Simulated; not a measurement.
## Single-point calculation, with input and output: Ga₃N₃ (charge +1)

System: Ga₃N₃, charge +1, multiplicity 2.
Method: UKS B3LYP-d3bjatm/pcseg-2.

The geometry comes from this level: PBE-D4/def2-SVP.

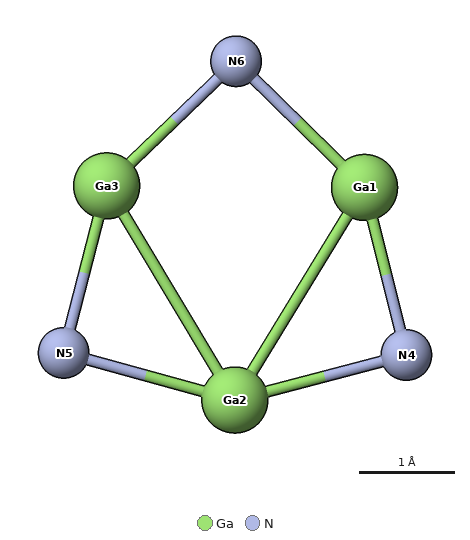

The input geometry (ball-and-stick view, seen on its broad side; atoms are numbered from 1 in the order of the input). Sticks mark near contacts. Bond lengths as drawn: Ga–Ga 2.63 Å and Ga–N 1.82 to 1.90 Å.

Input file
```yaml
crystal:
  periodic: [false, false, false]
  atoms:
    - {symbol: Ga, position_ang: [-1.537658, 0.162873, 0.081966]}
    - {symbol: Ga, position_ang: [0.855241, 1.238332, -0.097196]}
    - {symbol: Ga, position_ang: [0.695022, -1.383353, 0.014811]}
    - {symbol: N, position_ang: [-0.904379, 1.866713, -0.023071]}
    - {symbol: N, position_ang: [2.062952, -0.188450, -0.110389]}
    - {symbol: N, position_ang: [-1.171168, -1.696124, 0.133889]}
basis:
  gaussian: {orbitals: pcseg-2, point_charges: [{charge: 0.50, position_ang: [4.564, 0.402, -0.669]}]}
total_charge: 1
magnetization: {spin_polarized: true, initial_magnetization: 1}
hamiltonian: {xc: {name: B3LYP}, dispersion: d3bjatm}
scf: {max_iter: 3}
output: {forces: true}
```

Hardware: 4 threads of Arm Neoverse V2, 23 GiB of memory available, shared host.

Run as:
```bash
dft run in.yaml --threads 4 --pin off --events-out ev --progress --plain --max-ram 8704MiB
```

Output
```
Error: invalid value for `basis.gaussian`: such a run doesn't read scf.max_iter; remove what it names
```

Outcome

- outcome: refused by the program

This input holds a deliberate fault: key. The program refused the input: “invalid value for `basis.gaussian`: such a run doesn't read scf.max_iter; remove what it names”

Run time: the run behind this (6 atoms in its input) lasted 0.05 s of wall time on 4 threads of Arm Neoverse V2. The machine was shared, and the program was a development build.
